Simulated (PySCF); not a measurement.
**Geometry relaxation of SeO**

The run: geometry relaxation of SeO, multiplicity 3, SMILES [O][Se]. Method and program: PBE0-D3(BJ)/def2-SVP geometry optimisation, gas phase (PySCF 2.14.0).

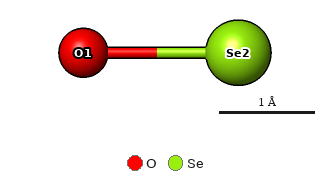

*The structure as given in the input (ball-and-stick view, seen on its broad side; atoms are numbered from 1 in the order of the input).*

Results in brief:

```json
{"quantity": "outcome", "value": "converged"}
{"quantity": "total energy", "value": "−2475.997153 hartree"}
{"quantity": "⟨S²⟩", "value": "2.007"}
{"quantity": "dipole moment", "value": "2.15 D"}
{"quantity": "point group", "value": "Cinfv"}
{"quantity": "hardware", "value": "1 CPU thread, shared host"}
{"quantity": "wall time", "value": "1.9 s"}
{"quantity": "peak memory", "value": "0.26 GiB"}
```

The input:
```
{"job": {"xc": "PBE0", "basis": "def2-SVP", "d3": "d3bj", "grid": 1, "maxiter": 30, "shake": 0.01, "kind": "geom"}, "charge": 0, "multiplicity": 3}
O      0.823800    -0.028140     0.000970
Se    -0.806310    -0.000680    -0.013090
```

The first line tells a small driver script what to run in PySCF; the rest is the geometry in Å.

Run as:
```bash
OMP_NUM_THREADS=1 python <driver script> task.json out
```

Log:
```
step   0  E = -2475.99703750  max force = 0.010390
step   1  E = -2475.99714407  max force = 0.002851
step   2  E = -2475.99715262  max force = 0.000013
optimisation converged
```

Trajectory as extended XYZ (Å, eV, eV/Å), 3 frames, from step=0 to step=2:
```
2
Properties=species:S:1:pos:R:3:forces:R:3 step=0 energy=-67375.31117
O     0.8238   -0.0281    0.0010    0.5343  -0.0086   0.0044
Se   -0.8063   -0.0007   -0.0131   -0.5343   0.0086  -0.0044
2
Properties=species:S:1:pos:R:3:forces:R:3 step=1 energy=-67375.31407
O     0.8305   -0.0372    0.0030   -0.1466   0.0051  -0.0020
Se   -0.8140    0.0103   -0.0169    0.1466  -0.0051   0.0020
2
Properties=species:S:1:pos:R:3:forces:R:3 step=2 energy=-67375.31430
O     0.8288   -0.0367    0.0029   -0.0002   0.0007  -0.0002
Se   -0.8123    0.0099   -0.0168    0.0002  -0.0007   0.0002
```

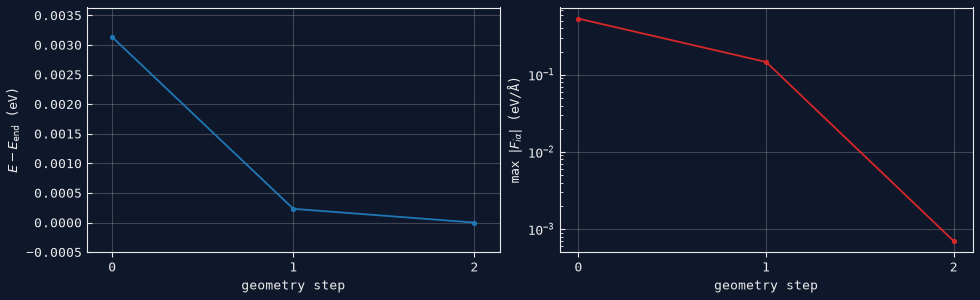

*Progress of the relaxation, step by step (steps are counted from 0).*

The largest moves after the best rigid fit, 0.006 Å, are those of O1 and Se2. Largest moves by element: O 0.006 Å, Se 0.006 Å. Among the contacts that change: O1–Se2 1.630 → 1.642 Å. The energy falls by 0.003 eV in 2 geometry steps. Largest force component: 0.53 eV/Å at the start, 0.0007 eV/Å at the end. (Atoms are counted from 1 in the order of the input.)

Hardware used: one thread of Intel Xeon 6975P-C. The machine was shared with other jobs.
